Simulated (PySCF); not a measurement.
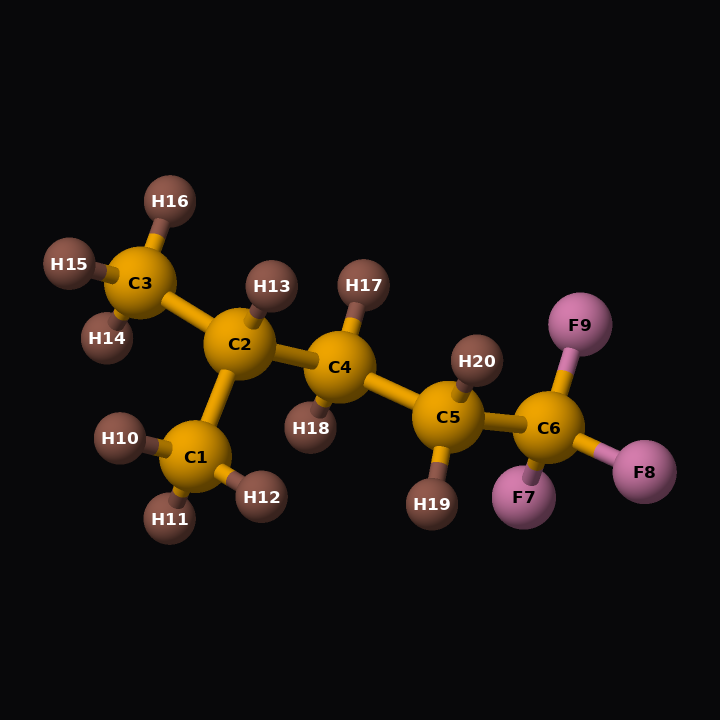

Every bond is drawn as one stick. Computed geometry: GFN2-xTB optimisation. No frequency run is at hand to confirm it as a minimum. Level of theory: PBE0/pcSseg-1 (PySCF 2.14.0).

List the Mayer bond orders of C1–C2, C2–C3, C2–C4, C4–C5, C5–C6, C6–F7, C6–F8, C6–F9 (bonds between heavy atoms, one of each equivalent set).

```csv
bond,Mayer order,length (Å)
C1–C2,1.02,1.527
C2–C3,1.05,1.527
C2–C4,1.00,1.533
C4–C5,1.01,1.529
C5–C6,1.05,1.513
C6–F7,0.99,1.342
C6–F8,0.99,1.345
C6–F9,0.99,1.342
```

The PBE0/pcSseg-1 NMR shielding run behind this (20 atoms in its input) took 41 s of wall time on one thread of Intel Xeon Platinum 8488C, with a peak memory of 0.93 GiB. The host was shared with other jobs.
